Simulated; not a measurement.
# Single-point calculation, with input and output: Co

- system: Co (1 atom in the cell)
- method: DFT PBE, scalar-relativistic, plane waves, PAW, spin-polarised

The structure was made by a generator, so it may or may not be a known phase. Figures and captions count atoms from 1; the log counts them from 0 in places.

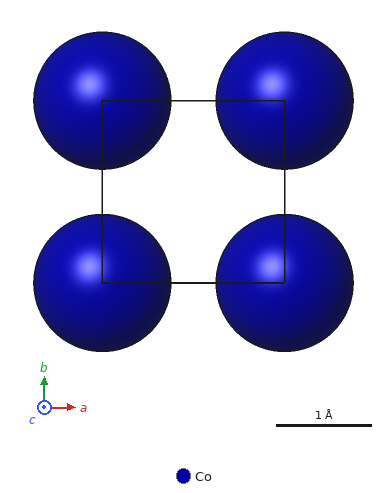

Fig. 1: The structure as given in the input (spheres-only view of the cell of the calculation, along the c axis; atoms are numbered from 1 in the order of the input). An atom can appear more than once, as a periodic image.

Results in brief

| quantity | value |
| --- | --- |
| outcome | converged |
| space group (tolerance 0.01 Å) | P4/mmm (123) |
| electrons treated | 17 |
| free energy | −5123.1049 eV |
| Fermi energy | 28.248 eV |
| gap on the k-point mesh | none (metallic) |
| net moment of the cell | 0.00 μB |
| integrated absolute moment | 0.00 μB |
| pressure | 219.22 GPa |
| largest force (length of the vector) | under 0.001 eV/Å |
| hardware | 1 thread of Intel Xeon @ 2.50GHz (Skylake/Cascade Lake), 189 GiB of memory available, shared host |
| wall time | 7.3 s |
| peak memory | 0.28 GiB |

Remarks

Warnings of the run: some starting moments were not kept.

Input
```yaml
crystal:
  lattice:
    - [1.91874367, 0.0, 0.0]
    - [0.0, 1.91874367, 0.0]
    - [0.0, 0.0, 2.10116224]
  atoms:
    - { symbol: Co, position: [0.0, 0.0, 0.5], spin: 3.0 }
basis:
  ecutwfc: 420
kpoints:
  mp_grid: { grid: [8, 8, 8] }
hamiltonian:
  xc: pbe
scf:
  occupations: { method: gaussian, width: 0.1 }
  lower_state_search: "off"
output:
  forces: true
  stress: true
  eigenvalues: true
  populations: true
magnetization:
  spin_polarized: true
```

Command:
```bash
dft run input.yaml --threads 1 --pin off --max-ram 2560MiB --backend cpu --events-out ev --progress --plain --runs-dir out
```

Log
```
Engine: dft, x86_64-unknown-linux-gnu
Pseudopotentials: kind: paw
Pseudopotential: Co, paw, valence charge 17, recommended cutoff 420 eV (normal), Co.paw
Functional definition: PBE
  parameter kappa = 0.804
  parameter beta = 0.06672455060314922
  exchange = pbe_x(kappa = kappa, mu = beta*pi^2/3)
  correlation = pbe_c(beta = beta)
Crystal: 1 atoms, lattice volume = 7.736 Å³
Basis set: ecut = 420 eV, 155 PW (Γ), exchange–correlation on 30×30×30 points (8 copies of the dense FFT grid, shifted against one another)
Bands: 14, of which v1, the nominal top of the filled ones, is band 9 counted from 1 (8 counted from 0)
Symmetry: 16 space group operations
Space group: P4/mmm (ITA 123), of the structure as read, at distance tolerance 2.0e-5 Å
Magnetic group: BNS 123.339 (UNI 999), of the structure as read, at distance tolerance 2.0e-5 Å
k-points: 75 of 512
Non-local potential: Co, projectors of the file, l = 0: 3, l = 1: 2, l = 2: 3, l = 3: 1
PAW form: soft (Blöchl's): semilocal exchange-correlation on the pseudo side does not see the compensation charge
PAW one-centre angular grid: Co, 590 points (default); XC on 64 Gauss nodes
Initial density: superposition of atomic densities (chi_scale 0.1, normalization cell)
Starting moments: Σ|m| = 3 μB on 1 of 1 site
Initial wavefunctions: pseudopotential atomic-orbital guess
Functional: x = pbe(κ = 0.804, μ = 0.2195149727645171), c = pbe(β = 0.06672455060314922)
iter 1 solved again at ethr=3.52e-4 eV; its pass at ethr=3.10e-3 eV (dr2=5.98e-2 eV) is discarded
SCF iter   1: F=—  HF=-5122.419873 eV  |F-HF|=—  |Δ(HF+E_count)|=         —  Δρ=1.95e-1 (↑1.66e-1 ↓1.95e-1)  dr2=5.98e-2  dr2_m=2.29e0  M=1.636 μB ∫|m|=1.657 μB  β_m=0.30  ethr=3.52e-4  ⟨swp⟩=1.0  Hψ=13456  notcnv=0
Mixer restart at iter 1: flushing history
preconditioner: auto → none  [metal: Δε(μ)=0.023 eV  Ē_g=21.278 eV  σ=0.100 eV  W_gap=0.13  n_scr=2 (ndim 8)  ℏωp=40.1 eV  f_vac=0.000  D(μ)=0.59/eV (n_scr^D=6)  sad-step TF]
spin-set hold released at iteration 1 (the charge has settled, or the pull on large starting moments outlasts its swing): the magnetisation degrees of freedom join the quasi-Newton model from the next iteration; the mixer history was flushed
SCF iter   2: F=—  HF=-5122.640287 eV  |F-HF|=—  |Δ(HF+E_count)|=   2.20e-1  Δρ=1.51e-1 (↑1.35e-1 ↓1.51e-1)  dr2=2.79e-2  dr2_m=1.45e0  M=1.544 μB ∫|m|=1.568 μB  β_m=0.58  ethr=3.52e-4  ⟨swp⟩=2.0  Hψ=3469  notcnv=0
SCF iter   3: F=—  HF=-5123.065646 eV  |F-HF|=—  |Δ(HF+E_count)|=   4.25e-1  Δρ=7.77e-2 (↑1.77e-2 ↓7.77e-2)  dr2=1.84e-1  dr2_m=1.44e-1  M=1.091 μB ∫|m|=1.136 μB  β_m=0.56  ethr=1.64e-4  ⟨swp⟩=2.3  Hψ=4288  notcnv=0
SCF iter   4: F=—  HF=-5123.042077 eV  |F-HF|=—  |Δ(HF+E_count)|=   2.36e-2  Δρ=4.28e-2 (↑4.28e-2 ↓2.99e-2)  dr2=7.22e-3  dr2_m=9.04e-2  M=0.885 μB ∫|m|=0.930 μB  β_m=0.68  ethr=1.64e-4  ⟨swp⟩=2.1  Hψ=5147  notcnv=0  defer=125
SCF iter   5: F=—  HF=-5123.066576 eV  |F-HF|=—  |Δ(HF+E_count)|=   2.45e-2  Δρ=2.78e-2 (↑2.78e-2 ↓1.35e-2)  dr2=9.97e-3  dr2_m=2.91e-2  M=0.610 μB ∫|m|=0.650 μB  β_m=0.84  ethr=4.25e-5  ⟨swp⟩=2.0  Hψ=3554  notcnv=0  defer=134
SCF iter   6: F=—  HF=-5123.092461 eV  |F-HF|=—  |Δ(HF+E_count)|=   2.59e-2  Δρ=1.65e-2 (↑1.65e-2 ↓5.55e-3)  dr2=6.23e-3  dr2_m=7.40e-3  M=0.457 μB ∫|m|=0.477 μB  β_m=0.92  ethr=4.25e-5  ⟨swp⟩=2.2  Hψ=3740  notcnv=0  defer=135
SCF iter   7: F=—  HF=-5123.097170 eV  |F-HF|=—  |Δ(HF+E_count)|=   4.71e-3  Δρ=8.97e-3 (↑8.97e-3 ↓7.99e-3)  dr2=7.17e-4  dr2_m=4.42e-3  M=0.313 μB ∫|m|=0.325 μB  β_m=0.76  ethr=3.66e-5  ⟨swp⟩=2.1  Hψ=3704  notcnv=0  defer=126
SCF iter   8: F=—  HF=-5123.099412 eV  |F-HF|=—  |Δ(HF+E_count)|=   2.24e-3  Δρ=7.15e-3 (↑6.29e-3 ↓7.15e-3)  dr2=4.53e-5  dr2_m=3.18e-3  M=0.225 μB ∫|m|=0.235 μB  β_m=0.64  ethr=4.22e-6  ⟨swp⟩=2.3  Hψ=3309  notcnv=0  defer=121
SCF iter   9: F=—  HF=-5123.102739 eV  |F-HF|=—  |Δ(HF+E_count)|=   3.33e-3  Δρ=4.29e-3 (↑3.38e-3 ↓4.29e-3)  dr2=2.26e-4  dr2_m=9.42e-4  M=0.101 μB ∫|m|=0.107 μB  β_m=0.94  ethr=2.67e-7  ⟨swp⟩=2.8  Hψ=3721  notcnv=0  defer=121
SCF iter  10: F=—  HF=-5123.103632 eV  |F-HF|=—  |Δ(HF+E_count)|=   8.94e-4  Δρ=4.16e-3 (↑4.16e-3 ↓3.12e-3)  dr2=2.18e-4  dr2_m=8.50e-4  M=0.054 μB ∫|m|=0.058 μB  β_m=0.95  ethr=2.67e-7  ⟨swp⟩=2.1  Hψ=3310  notcnv=0  defer=121
SCF iter  11: F=—  HF=-5123.102125 eV  |F-HF|=—  |Δ(HF+E_count)|=   1.51e-3  Δρ=7.82e-3 (↑7.51e-3 ↓7.82e-3)  dr2=1.42e-5  dr2_m=4.16e-3  M=0.134 μB ∫|m|=0.142 μB  β_m=0.88  ethr=2.67e-7  ⟨swp⟩=2.6  Hψ=3554  notcnv=0  defer=121  recentre
SCF iter  12: F=—  HF=-5123.104572 eV  |F-HF|=—  |Δ(HF+E_count)|=   2.45e-3  Δρ=1.91e-3 (↑1.91e-3 ↓8.07e-4)  dr2=5.48e-5  dr2_m=1.18e-4  M=0.037 μB ∫|m|=0.039 μB  β_m=0.71  ethr=8.37e-8  ⟨swp⟩=3.0  Hψ=4085  notcnv=0  defer=120
SCF iter  13: F=—  HF=-5123.104727 eV  |F-HF|=—  |Δ(HF+E_count)|=   1.55e-4  Δρ=2.09e-3 (↑2.09e-3 ↓1.72e-3)  dr2=4.77e-6  dr2_m=2.55e-4  M=-0.008 μB ∫|m|=0.009 μB  β_m=0.86  ethr=8.37e-8  ⟨swp⟩=2.5  Hψ=3815  notcnv=0  defer=121
SCF iter  14: F=—  HF=-5123.104810 eV  |F-HF|=—  |Δ(HF+E_count)|=   8.25e-5  Δρ=5.76e-4 (↑4.64e-4 ↓5.76e-4)  dr2=1.95e-6  dr2_m=1.78e-5  M=0.009 μB ∫|m|=0.010 μB  β_m=0.93  ethr=2.81e-8  ⟨swp⟩=2.2  Hψ=3435  notcnv=0  defer=121
SCF iter  15: F=—  HF=-5123.104852 eV  |F-HF|=—  |Δ(HF+E_count)|=   4.23e-5  Δρ=3.91e-4 (↑3.58e-4 ↓3.91e-4)  dr2=1.57e-7  dr2_m=9.84e-6  M=0.006 μB ∫|m|=0.006 μB  β_m=0.95  ethr=1.15e-8  ⟨swp⟩=2.6  Hψ=3061  notcnv=0  defer=121
SCF iter  16: F=—  HF=-5123.104857 eV  |F-HF|=—  |Δ(HF+E_count)|=   4.92e-6  Δρ=6.74e-5 (↑4.82e-5 ↓6.74e-5)  dr2=1.68e-8  dr2_m=2.31e-7  M=-0.000 μB ∫|m|=0.000 μB  β_m=0.80  ethr=5.88e-10  ⟨swp⟩=8.4  Hψ=10646  notcnv=0
iter 17 did not close the SCF: its close was put off for a magnetic moment that had not settled (scf_convergence_deferred on its scf_iter line)
SCF iter  17: F=-5123.104857 eV  HF=-5123.104857 eV  |F-HF|=3.27e-9  |Δ(HF+E_count)|=   6.78e-8  Δρ=1.73e-5 (↑1.48e-5 ↓1.73e-5)  dr2=4.68e-10  dr2_m=1.78e-8  M=-0.000 μB ∫|m|=0.000 μB  β_m=0.90  ethr=9.89e-11  ⟨swp⟩=3.6  Hψ=5802  notcnv=0
iter 18 did not close the SCF: its close was put off for a magnetic moment that had not settled (scf_convergence_deferred on its scf_iter line)
SCF iter  18: F=-5123.104857 eV  HF=-5123.104857 eV  |F-HF|=1.73e-11  |Δ(HF+E_count)|=   6.28e-9  Δρ=1.85e-6 (↑1.85e-6 ↓1.70e-6)  dr2=2.08e-11  dr2_m=2.07e-10  M=-0.000 μB ∫|m|=0.000 μB  β_m=0.91  ethr=2.75e-12  ⟨swp⟩=1.3  Hψ=6157  notcnv=0
SCF iter  19: F=-5123.104857 eV  HF=-5123.104857 eV  |F-HF|=9.09e-13  |Δ(HF+E_count)|=  7.46e-11  Δρ=9.89e-8 (↑9.89e-8 ↓8.46e-8)  dr2=3.58e-14  dr2_m=5.69e-13  M=-0.000 μB ∫|m|=0.000 μB  ethr=1.00e-12  ⟨swp⟩=1.0  Hψ=5032  notcnv=0
WARN: the starting moments were not kept: the SCF closed with an absolute magnetisation of 1.4e-6 μB, where they sum to 3 μB in size (1 site). That is at most 0.1 of that sum. Measured as dr2_m measures the in/out step, that magnetisation stands 5.8e-12 eV from none, at or under the dr2_threshold of 1.0e-7 eV: it is no larger than a step whose dr2_m would equal this threshold. The system may hold no moment; this SCF shows only that its start led to no more than that. To try another start: raise the starting moments (crystal.atoms[].spin, magnetization.per_species, magnetization.initial_magnetization, or on a non-collinear deck that types none of these the spinor_matrix: blocks that start its atoms; where the total moment is fixed, keep their sum and leave initial_magnetization as it is; typed ones take the place of any that the run laid by itself, positive ones on a crystal's lanthanoids without a Hubbard term where scf.initial_density.shell_occupations: [] is typed) or, if the notice of its spin-set hold's release reads "site moments contracting" or "site moments show no strong build", lengthen the hold (scf.mixing.spin_hold: { on: { confirm: 4 } }). Each may lead to a state that holds a moment. A second SCF, from the converged charge density, with the starting moments and any scf.initial_density.shell_occupations laid on it anew, would have followed, and was not run: the deck does not ask for one (magnetization.retry_lost_moments is false, the default). To let it run, set magnetization.retry_lost_moments: true and run the deck again, where that key's refused combinations let it; where memory then withholds it, that run's warning says so.
SCF 1 converged in 19 iterations: F = -5123.104857 eV  dr2 = 3.58e-14
  greatest PAW one-centre occupation: 1.002 electrons in one spin orbital (limit 2), on the Co atom at site 0 (counted from 0), in its partial waves of l = 1
```

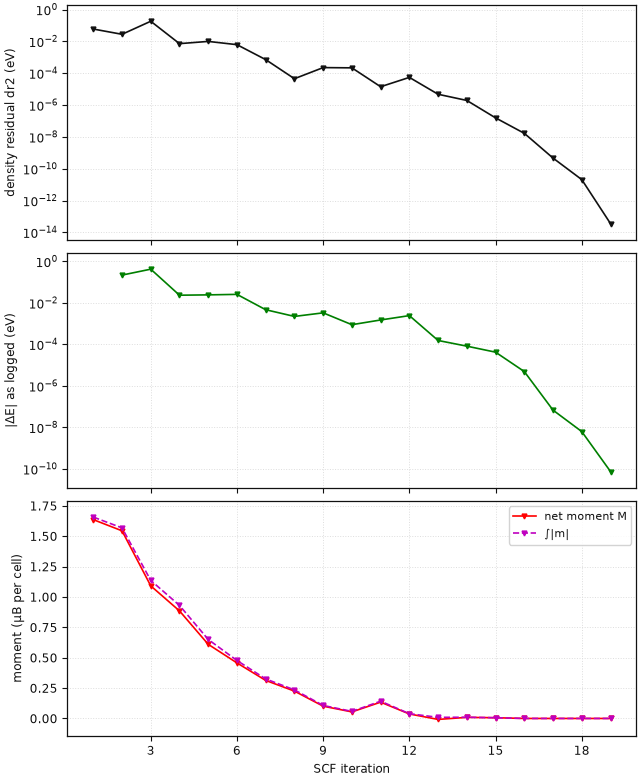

Fig. 2: Convergence of the self-consistent field: density residual dr2, size of the energy change and magnetic moment against the SCF iteration. The residual falls unevenly and jumps up by a factor of two or more 3 times on the way down. The net moment goes from 1.6 to 0.0 μB per cell, and ∫|m| falls to zero.

```
SCF converged after 19 iterations
Magnetization: -0.0000 μB (8.5000 up, 8.5000 down)
Absolute magnetization: 0.0000 μB (∫|ρ↑−ρ↓|, with the PAW one-centre terms)
Spin contamination: 0.0000 ħ² per cell (⟨S²⟩ above its minimum at these occupations)
Per-site moments (μB) at R_I (Å): [(-1.3240207863366278e-6, 0.791481763875)]
Free energy (F): -5123.104857 eV
Harris-Foulkes:  -5123.104857 eV  (|F-HF|=9.09e-13)
Internal energy: -5123.099792 eV  (E = F + TS)
E sigma→0 (E₀):  -5123.102325 eV
Entropy (-TS):   -0.005065 eV (-5.065 meV/atom)
Fermi energy:    28.247894 eV
--- Per-component energies (eV) ---
  E_band       = -101.955664
  E_kinetic    = 471.870404
  E_local      = -2473.617137  (includes V_loc(G=0)·N_el)
  E_nonlocal   = 469.409947
  E_hartree    = 1077.244655
  E_xc         = -162.925981
  E_vxc        = -210.604164  (∫ρ·V_xc dr)
  E_paw        = -1528.381561  (= ΣΔE_a)
  E_vpaw       = -513.504081  (= ΣTr[D̂ρ^β])
  E_aug_tail   = 0.000067  (compensation charges beyond the density's cutoff)
  E_ewald      = -2976.700187
  E_smearing   = -0.005065  (= −TS)
  E_closure    = 0.000000  (closes the sum)
  Σ components = -5123.104857   (vs F -5123.104857, Δ=0.00e0)
--- Forces (eV/Å), atoms counted from 1 ---
  atom   1  Co     0.00000000    -0.00000000     0.00000000
  max |Σ_I F_I| component: 3.16e-30 eV/Å
--- Stress (GPa, compression-positive) ---
      264.374387       0.000000       0.000000
        0.000000     264.374387       0.000000
        0.000000       0.000000     128.897683
  P = ⅓ Tr σ = 219.2155 GPa (2192.155 kbar)
--- Band table (eV; the first three rows and the last of 150) ---
  k-point 0 ↑: bands = ["-68.0503", "-30.5424", "-30.2432", "-30.2432", "16.8972", "21.2229", "21.7164", "28.9030", "28.9030", "29.3677", "49.8589", "56.0857", "56.0857", "57.2483"]
  k-point 1 ↑: bands = ["-68.0252", "-30.6913", "-30.2325", "-30.2325", "17.4923", "21.3107", "22.0397", "28.6374", "28.6374", "29.3851", "46.1110", "56.8908", "56.8908", "60.5760"]
  k-point 2 ↑: bands = ["-67.9640", "-31.0459", "-30.2064", "-30.2064", "19.0463", "21.5276", "22.9194", "28.0269", "28.0269", "29.4272", "40.8052", "59.1235", "59.1235", "59.3890"]
  k-point 74 ↓: bands = ["-67.1058", "-31.8377", "-31.8377", "-30.9580", "20.8575", "22.3489", "22.3489", "30.4439", "31.3044", "41.9046", "46.3407", "47.0322", "47.0322", "51.1692"]
--- Löwdin populations: 1 site ---
  site symbol       q [e]    m [muB]
     0     Co     16.8425    -0.0000
  spilling = 0.009266 (of n_electrons = 17.000000)
```

File populations.tsv
```
# site	symbol	l	j	q_up	q_dn
# orbitals = lowdin
# n_electrons = 17.000000
# spilling = 0.009266
0	Co	0_3S	-	0.981483	0.981483
0	Co	0_4S	-	0.412129	0.412129
0	Co	1_3P	-	2.993960	2.993960
0	Co	2_3D	-	4.033669	4.033670
```

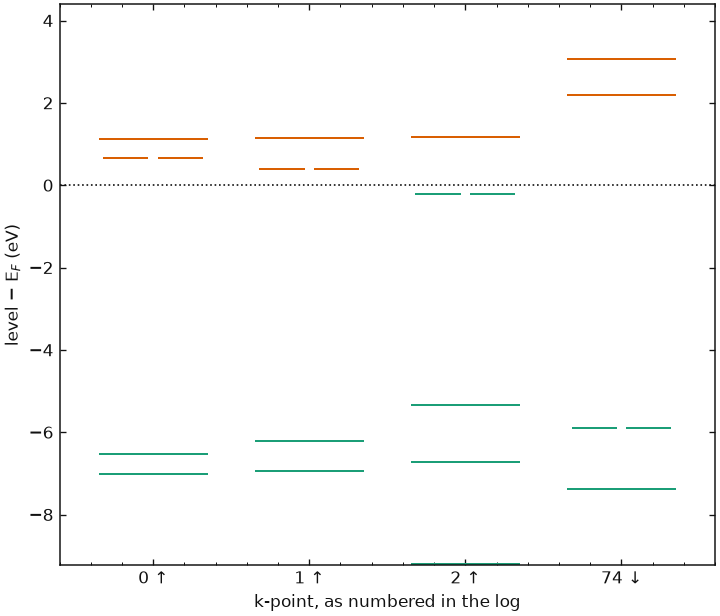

Fig. 3: Kohn–Sham levels near the Fermi level (dotted) at the few k-points that the log prints; levels within 0.02 eV of each other stand side by side. The system is metallic on the full mesh.
